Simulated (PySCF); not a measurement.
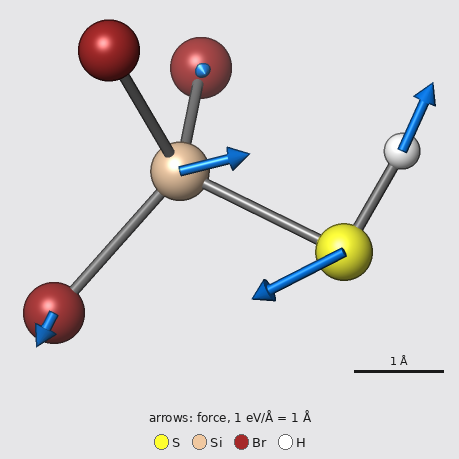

Starting geometry of SiHSBr3 with the computed forces as blue arrows. A ball-and-stick model, seen at a tilt.

The start comes from GFN2-xTB. Its atoms were then displaced at random by about 0.01 Å.

Computed with PySCF 2.14.0, density-fitted response routines, PBE0-D3(BJ)/def2-SVP geometry optimisation, gas phase. 

Question: What follows when this structure is relaxed?

Answer: It isn't relaxed: the largest force vector, on the S atom, is 1.22 eV/Å. The final displacements follow the starting forces only in part (cosine between the two patterns 0.52). The largest move after the best rigid fit is that of the S atom, 0.054 Å. Largest moves by element: S 0.054 Å, H 0.051 Å, Br 0.046 Å, Si 0.013 Å. Among the contacts that change: S–Si 2.171 → 2.120 Å, H–S 1.323 → 1.354 Å, Br–Si 2.176 → 2.203 Å, Br–Si 2.223 → 2.212 Å. After 9 geometry steps the energy has fallen by 4.40 kJ/mol.

The PBE0-D3(BJ)/def2-SVP geometry optimisation behind this (6 atoms in its input) took 1.7 min of wall time on one thread of Intel Xeon Platinum 8488C, with a peak memory of 0.69 GiB. The host was shared with other jobs.
